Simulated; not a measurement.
A series of calculations on HF and related structures

### Relaxation

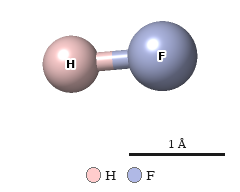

HF, before the relaxation. A ball-and-stick model, seen at a tilt.

Theory: RKS PBE0-D4/def2-TZVP.

The input:
```yaml
crystal:
  periodic: [false, false, false]
  atoms:
    - {symbol: H, position_ang: [-0.553329, -0.122029, 1.372123]}
    - {symbol: F, position_ang: [-1.204051, 0.582859, 1.209215]}
basis:
  gaussian: {orbitals: def2-TZVP}
hamiltonian: {xc: pbe0, dispersion: d4}
relax: {f_tol: 0.005, max_steps: 200}
```

Run as
```bash
dft run in.yaml --threads 8 --pin off --events-out ev --progress --plain --max-ram 19148MiB
```

Question: Predict the outcome.

Answer: The largest moves after the best rigid fit, 0.027 Å, are those of H1 and F2. By element the largest moves are H 0.027 Å, F 0.027 Å. Near-neighbour distances that change, for instance: H1–F2 0.973 → 0.920 Å. Over 3 accepted moves (4 points after the start) the energy falls by 7.26 kJ/mol. The largest force component goes from 1.9 to 0.00014 eV/Å. The line search rejected the trial step at point 3 of the run, counted from 0.

Final geometry:

```xyz
2

H    -0.5711   -0.1028    1.3677
F    -1.1863    0.5637    1.2137
```

### Relaxation

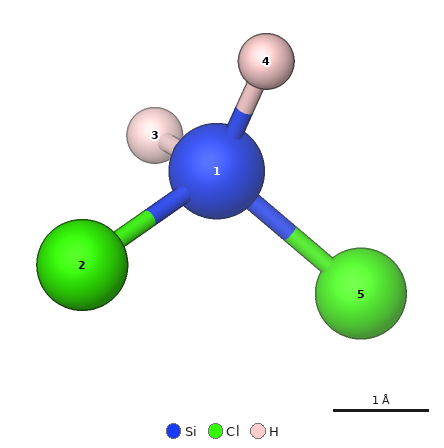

This is the input geometry for a relaxation of SiH2Cl2. Style: ball-and-stick. Shown at a tilt.

All numbers below come from RKS PBE0-D4/def2-TZVP.

The input:
```yaml
crystal:
  periodic: [false, false, false]
  atoms:
    - {symbol: Si, position_ang: [-0.355573, 1.169996, -1.730934]}
    - {symbol: Cl, position_ang: [-0.777045, -0.832329, -1.854056]}
    - {symbol: H, position_ang: [-0.155399, 1.639935, -3.117363]}
    - {symbol: H, position_ang: [-1.432869, 1.883049, -1.034009]}
    - {symbol: Cl, position_ang: [1.431849, 1.440521, -0.764619]}
basis:
  gaussian: {orbitals: def2-TZVP}
hamiltonian: {xc: pbe0, dispersion: d4}
relax: {f_tol: 0.005, max_steps: 200}
```

Launched with:
```bash
dft run in.yaml --threads 8 --pin off --events-out ev --progress --plain --max-ram 19148MiB
```

### Where does the relaxation end?

Si1 moves most after the best rigid fit: 0.033 Å. Largest moves by element: Si 0.033 Å, H 0.031 Å, Cl 0.025 Å. Some distances before and after: Si1–Cl2 2.050 → 2.040 Å, Si1–H4 1.468 → 1.475 Å. Among the angles between lasting bonds that change: Cl2–Si1–H4 110.6° → 108.5°, Cl2–Si1–H3 106.4° → 108.5°. After 4 geometry steps the energy has fallen by 0.33 kcal/mol. The largest force component goes from 0.43 to 0.00094 eV/Å. The run took 3 s on 8 threads of Arm Neoverse V2, with other jobs on the host.

The structure at the end:

```xyz
5

Si   -0.3359    1.1630   -1.7562
Cl   -0.7897   -0.8247   -1.8342
H    -0.1656    1.6586   -3.1355
H    -1.4129    1.8607   -1.0281
Cl    1.4150    1.4437   -0.7469
```

### Reaction

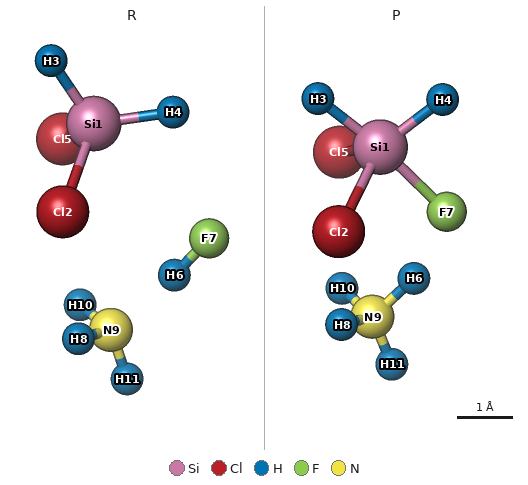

Reactant (R) and product (P) of one elementary step of SiNH₆Cl₂F. Style: ball-and-stick. Shown from a free direction.

Stationary points at PBE0-D4/def2-TZVP, single-point energies with B2PLYP (def2-TZVPP where no basis is named). The energies are electronic, without zero-point or thermal terms, and both ends are the relaxed geometries reached downhill from the saddle, with any fragments still in contact.

R:
```xyz
11

Si   -0.3553    1.1704   -1.7307
Cl   -0.7773   -0.8318   -1.8542
H    -0.1550    1.6406   -3.1170
H    -1.4324    1.8836   -1.0336
Cl    1.4322    1.4403   -0.7644
H    -0.5533   -0.1221    1.3721
F    -1.2039    0.5829    1.2093
H     0.4054   -1.9272    0.7457
N     0.5648   -1.2550    1.4868
H     1.4677   -0.8267    1.3202
H     0.6071   -1.7549    2.3661
```

P:
```xyz
11

Si   -0.5113    1.0421   -1.1400
Cl   -0.9319   -1.0490   -1.5256
H     0.0233    1.1940   -2.5259
H    -1.5767    2.0785   -1.1597
Cl    1.4608    1.4330   -0.3302
H    -0.2231   -0.3396    1.1522
F    -1.0128    0.7208    0.5311
H     0.3137   -1.7698    0.5083
N     0.5217   -1.1114    1.2633
H     1.4047   -0.6387    1.0545
H     0.5315   -1.5598    2.1722
```

Question: Predict the saddle point between them and the barrier.

Answer: Counted by bonded pieces, R holds HF + NH₃ + SiH₂Cl₂ and P holds NH₄ + SiH₂Cl₂F. From R over the saddle to P, bonds form: Si1–F7 (3.12 → 2.03 → 1.77 Å), H6–N9 (1.60 → 1.25 → 1.08 Å). A bond breaks: H6–F7 (0.97 → 1.16 → 1.46 Å). The saddle has one imaginary mode, 219i cm⁻¹. The end R keeps a soft imaginary mode of 34i cm⁻¹, so it isn't quite a minimum. With B2PLYP the barrier is 7.5 kcal/mol from R and 1.3 kcal/mol from P, and P lies 6.2 kcal/mol above R.

Saddle geometry:

```xyz
11

Si   -0.4734    1.0796   -1.3005
Cl   -0.8743   -0.9521   -1.6729
H    -0.1205    1.4094   -2.7103
H    -1.5808    2.0119   -1.0120
Cl    1.4480    1.4502   -0.5284
H    -0.2588   -0.2418    1.0372
F    -0.9284    0.6054    0.6184
H     0.3961   -1.8973    0.6715
N     0.5269   -1.1566    1.3543
H     1.4669   -0.7860    1.2528
H     0.3983   -1.5227    2.2901
```

The saddle point in the same view, with dashed sticks for the bonds that form or break:

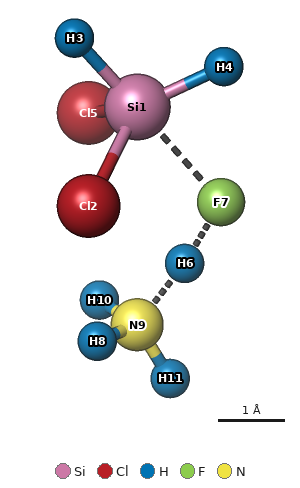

### Reaction

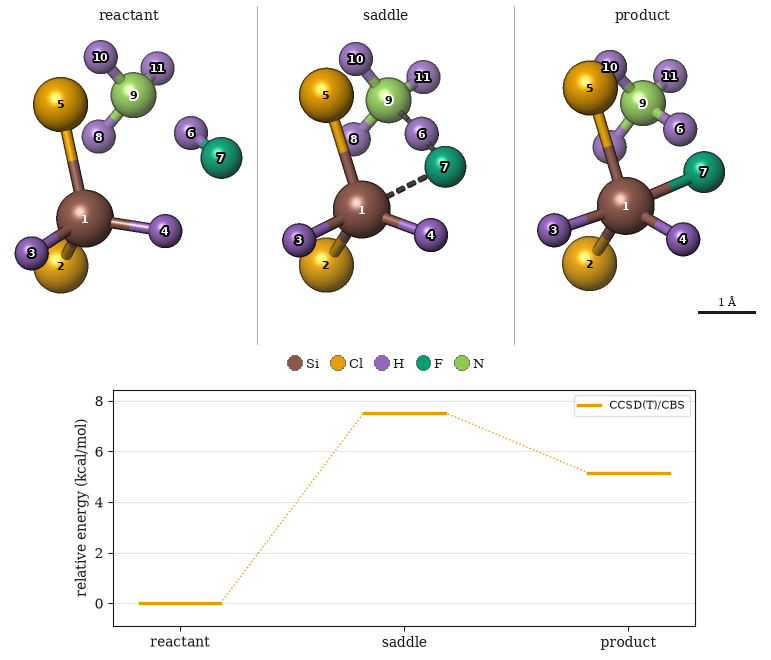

A reaction step of SiNH₆Cl₂F, with its energy diagram. A ball-and-stick model, seen from a free direction. Dashed sticks mark bonds that form or break.

Stationary points at PBE0-D4/def2-TZVP, single-point energies with CCSD(T)/CBS (def2-TZVPP where no basis is named). The energies are electronic, without zero-point or thermal terms, and both ends are the relaxed geometries reached downhill from the saddle, with any fragments still in contact. CCSD(T)/CBS stands for a frozen-core estimate: MP2 correlation extrapolated from def2-TZVPP and def2-QZVPP, CCSD(T) minus MP2 from the smaller set.

Describe the step and its energetics.

Counted by bonded pieces, the reactant holds HF + NH₃ + SiH₂Cl₂ and the product holds NH₄ + SiH₂Cl₂F. From the reactant over the saddle to the product, bonds form: Si1–F7 (3.12 → 2.03 → 1.77 Å), H6–N9 (1.60 → 1.25 → 1.08 Å). A bond breaks: H6–F7 (0.97 → 1.16 → 1.46 Å). The saddle has one imaginary mode, 219i cm⁻¹. The end the reactant keeps a soft imaginary mode of 34i cm⁻¹, so it isn't quite a minimum. With CCSD(T)/CBS the barrier is 7.5 kcal/mol from the reactant and 2.4 kcal/mol from the product, and the product lies 5.2 kcal/mol above the reactant.
